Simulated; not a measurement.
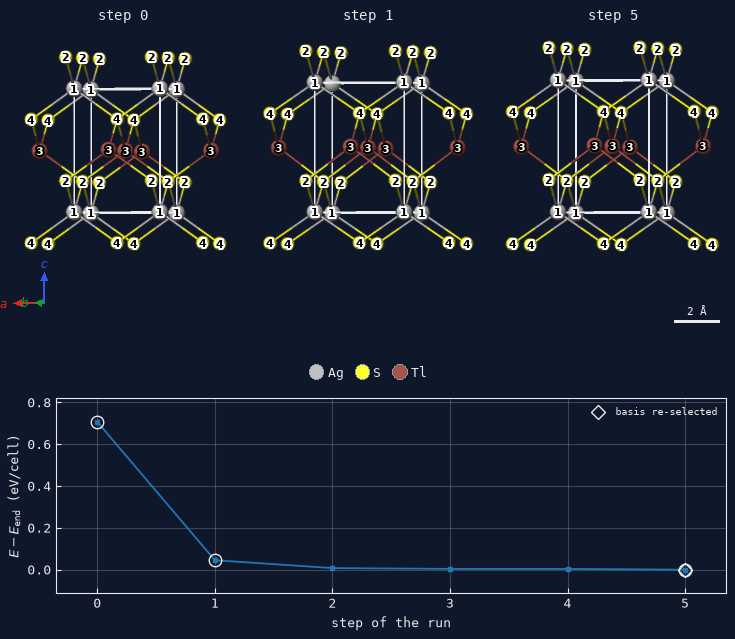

Frames of a relaxation of solid TlAgS2 (a generated structure, set up in P-4m2), marked on the history of the run. The picture is a ball-and-stick view of the cell of the calculation, seen from a free direction.

Level of theory: DFT, PBE, plane waves, PAW.

The input:
```yaml
crystal:
  lattice:
    - [3.9641725501, 0.0, 0.0]
    - [0.0, 3.9641725501, 0.0]
    - [0.0, 0.0, 5.6061865839]
  atoms:
    - { symbol: Ag, position: [0.0, 0.0, 0.0] }
    - { symbol: S, position: [0.0, 0.5, 0.25] }
    - { symbol: Tl, position: [0.5, 0.5, 0.5] }
    - { symbol: S, position: [0.5, 0.0, 0.75] }
kpoints:
  mp_grid: { grid: [6, 6, 4] }
hamiltonian:
  xc: pbe
scf:
  occupations: { method: fermi_dirac, width: 0.02 }
relax:
  f_tol: 0.005
  cell: {}
output:
  write_density: true
  write_potential: true
  elf: true
  volumetric_format: npy
```

Command:
```bash
dft run input.yaml --threads 2 --pin off --max-ram 2211MiB --backend cpu --events-out ev --progress --plain --runs-dir out
```

What happens along the run?

Answer. The largest moves relative to the cell, 0.055 Å, are those of S2 and S4. S2 goes along −c. Tl and Ag stay in place. The drawn cell changes as follows: a = b 3.964 → 4.203 Å (+6.0 %), c 5.606 → 5.993 Å (+6.9 %); the volume changes by +20.2 %. Some distances before and after: S2–Tl3 2.428 → 2.613 Å, Ag1–S2 2.428 → 2.549 Å. Among the angles between lasting bonds that change: S2–Tl3–S2 109.5° → 107.1°, Tl3–S4–Tl3 109.5° → 107.1°. The space group stays P-4m2 (No. 115). The energy falls by 0.707 eV per cell of the calculation in 4 accepted moves (5 points after the start). The largest force component goes from 0.93 to 0.0038 eV/Å. The pressure goes from 14.43 to 0.00 GPa. The SCF was repeated once at an unchanged geometry on a basis and grid sized afresh for the cell, which shifted the energy by 3.8 meV per cell of the calculation at most. Energy changes below include the shifts from bases selected anew. From step 0 to 1: S atoms move most (0.07 Å), volume +14.2 %, energy −0.662 eV per cell of the calculation. From step 1 to 5: volume +5.2 %, energy −45.3 meV per cell of the calculation.

```tsv
step	E − E(0), meV/atom	largest force component, eV/Å	pressure, GPa	volume, Å³/atom	note
0	0.00	0.9331	14.43	22.025	
1	-165.43	0.0497	2.71	25.159	
2	-174.88	0.0226	0.77	26.052	
3	-175.80	0.0075	0.06	26.427	
4	-175.81	0.0029	0.00	26.466	
5	-176.76	0.0038	0.00	26.466	same geometry, new basis
```

Time and hardware: the PBE relaxation behind this (4 atoms in its input) took 37 s of wall time on 2 threads (processor not recorded). The program was a development build.
